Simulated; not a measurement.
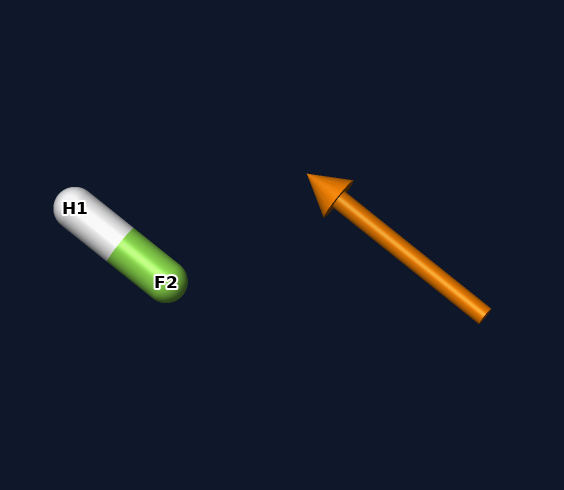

The arrow beside the molecule shows the direction of the dipole moment, from the negative to the positive end (its length means nothing). The computed structure is the end point of a PBE0-D4/def2-TZVP optimisation. Level of theory: RKS PBE0-D4/def2-TZVP.

### Estimate the dipole moment.

1.93 D; it points from the side of F2 to the side of H1 (the outermost atoms at the two ends).

The PBE0-D4/def2-TZVP vibrational analysis behind this (2 atoms in its input) needed 2.8 s of wall time on 8 threads of Intel Xeon at 2.5 GHz. The host was shared, and the program was a development build.
